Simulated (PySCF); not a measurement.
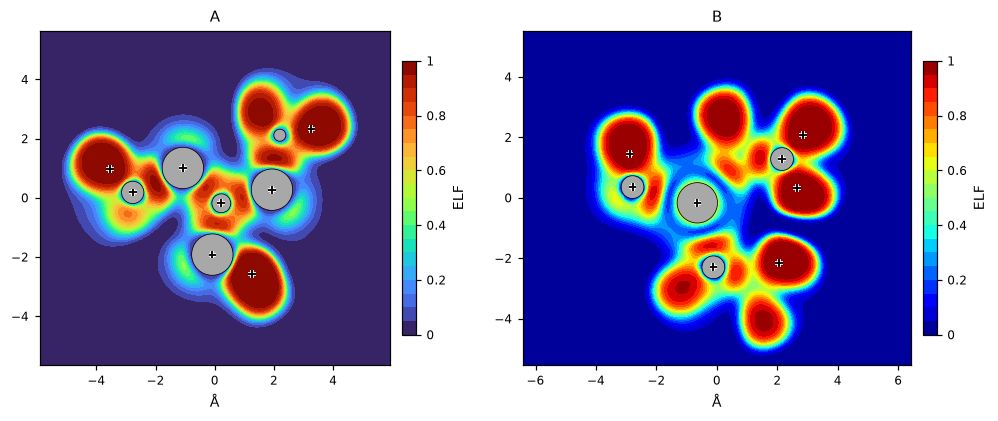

The ELF of 2 systems, each on a plane through atoms (crosses mark nuclei in the plane; grey discs cover the cores).

Computed with B3LYP/def2-SVPD, SCF density, gas phase (PySCF).

System 1: C8H21InS (SMILES C[CH2][In]([CH2]C)([CH2]C)<-[S](C)C), the plane of atoms C11, In1 and C25. Geometry: PBE0-D3(BJ)/def2-SVP; core potentials replace the inner electrons of In.

```yaml
atoms:
  - { symbol: In, position_ang: [-0.0344, 0.1731, -0.7942] }
  - { symbol: S, position_ang: [-0.1582, -0.0986, 1.9839] }
  - { symbol: C, position_ang: [1.1335, 1.0656, 2.4633] }
  - { symbol: C, position_ang: [0.6946, -1.6723, 2.2024] }
  - { symbol: H, position_ang: [2.0370, 0.9211, 1.8542] }
  - { symbol: H, position_ang: [1.3690, 0.9607, 3.5319] }
  - { symbol: H, position_ang: [0.7336, 2.0723, 2.2791] }
  - { symbol: H, position_ang: [1.6178, -1.7050, 1.6071] }
  - { symbol: H, position_ang: [0.9159, -1.8434, 3.2654] }
  - { symbol: H, position_ang: [0.0096, -2.4535, 1.8460] }
  - { symbol: C, position_ang: [2.1607, 0.0580, -0.9819] }
  - { symbol: C, position_ang: [2.6353, -0.2822, -2.3919] }
  - { symbol: H, position_ang: [2.5354, -0.7006, -0.2710] }
  - { symbol: H, position_ang: [2.5911, 1.0213, -0.6583] }
  - { symbol: H, position_ang: [3.7357, -0.3494, -2.4676] }
  - { symbol: H, position_ang: [2.2334, -1.2488, -2.7391] }
  - { symbol: H, position_ang: [2.3154, 0.4747, -3.1274] }
  - { symbol: C, position_ang: [-0.9920, 2.1513, -0.8145] }
  - { symbol: C, position_ang: [-2.2472, 2.2656, 0.0432] }
  - { symbol: H, position_ang: [-1.2260, 2.3913, -1.8662] }
  - { symbol: H, position_ang: [-0.2375, 2.8946, -0.5036] }
  - { symbol: H, position_ang: [-2.6915, 3.2773, 0.0160] }
  - { symbol: H, position_ang: [-3.0318, 1.5636, -0.2827] }
  - { symbol: H, position_ang: [-2.0497, 2.0347, 1.1041] }
  - { symbol: C, position_ang: [-1.1841, -1.6657, -1.1531] }
  - { symbol: C, position_ang: [-2.5126, -1.7484, -0.4098] }
  - { symbol: H, position_ang: [-0.5360, -2.5195, -0.8881] }
  - { symbol: H, position_ang: [-1.3490, -1.7520, -2.2411] }
  - { symbol: H, position_ang: [-3.0415, -2.7029, -0.5845] }
  - { symbol: H, position_ang: [-2.3872, -1.6513, 0.6828] }
  - { symbol: H, position_ang: [-3.2010, -0.9423, -0.7110] }
```

System 2: C8H25NSi3 (SiHMe2(N(SiMe3)2)), the plane of atoms Si1, N11 and Si12. Geometry: PBE0-D3(BJ)/def2-SVP.

```xyz
37

Si    0.5084    1.7023    0.7442
H     0.1810    1.7099    2.2072
C     2.3580    1.9906    0.5869
H     2.6445    2.9434    1.0604
H     2.6861    2.0233   -0.4632
H     2.9091    1.1803    1.0889
C    -0.4604    3.1283   -0.0062
H    -0.1177    3.4007   -1.0140
H    -0.3458    4.0153    0.6375
H    -1.5330    2.8847   -0.0566
N     0.0345    0.1143    0.1497
Si   -0.4668   -1.0337    1.4040
C    -0.6718   -2.7887    0.7497
C     0.8354   -1.1448    2.7593
C    -2.1176   -0.4862    2.1207
Si   -0.0109   -0.2830   -1.5684
C     0.5342    1.1769   -2.6293
C    -1.7684   -0.6982   -2.1027
C     1.1567   -1.7003   -1.9812
H     0.2970   -3.2482    0.5032
H    -1.3302   -2.8756   -0.1260
H    -1.1222   -3.3866    1.5590
H     1.8144   -1.4119    2.3302
H     0.5577   -1.9320    3.4792
H     0.9513   -0.2044    3.3174
H    -2.8851   -0.4677    1.3302
H    -2.4596   -1.1716    2.9126
H    -2.0531    0.5247    2.5516
H    -0.2082    1.9876   -2.6413
H     0.6414    0.8136   -3.6643
H     1.5056    1.5984   -2.3302
H    -2.4290    0.1603   -1.8995
H    -1.8069   -0.9056   -3.1844
H    -2.1856   -1.5708   -1.5794
H     1.2058   -1.8370   -3.0737
H     0.8427   -2.6558   -1.5395
H     2.1736   -1.4763   -1.6216
```

> Which map belongs to which system?

Panel A is system 2, C8H25NSi3: the plane holds Si, H, N and C. Si–N (1.76 Å): the ELF peaks at about 0.90 between the atoms, as expected for a shared but strongly polarised pair. Panel B is system 1, C8H21InS: the plane holds In, C and H. C–In (2.21 Å): the ELF peaks at about 0.95 in the valence shell of C, 0.7 Å from its nucleus, and drops to about 0.15 between the two atoms.

Time and hardware: of two timed runs behind this (TDDFT B3LYP/def2-SVPD; inputs of 31 to 37 atoms), the shorter needed 2.5 min of wall time and the longer 2.9 min, on 2 threads of Intel Xeon 6975P-C or Intel Xeon Platinum 8259CL. The hosts were shared with other jobs.
